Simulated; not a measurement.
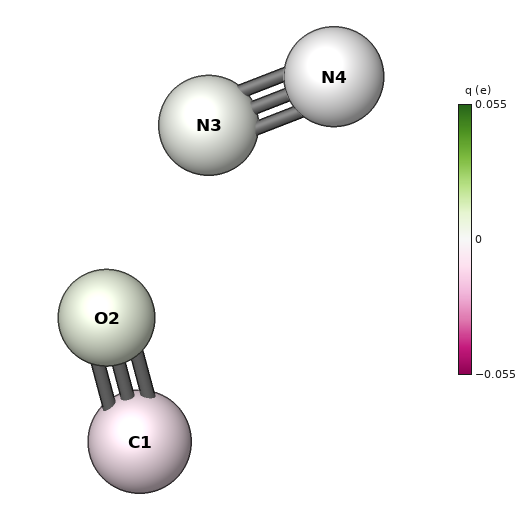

Atoms are coloured by their Mulliken charges. The computed structure is the end point of a PBE-D4/def2-SVP optimisation. No frequency run is at hand to confirm it as a minimum. Level of theory: RKS PBE-D4/def2-SVP.

Give the Mulliken charges atom by atom.

```json
{"atom": "C1", "value (e)": "−0.01"}
{"atom": "O2", "value (e)": "0.01"}
{"atom": "N3", "value (e)": "0.00"}
{"atom": "N4", "value (e)": "0.00"}
```

Mulliken values depend strongly on the basis set and can even reverse the polarity of a bond.

Cost: the run behind this (4 atoms in its input) took 3.3 s of wall time on 2 threads (processor not recorded). The program was a development build.
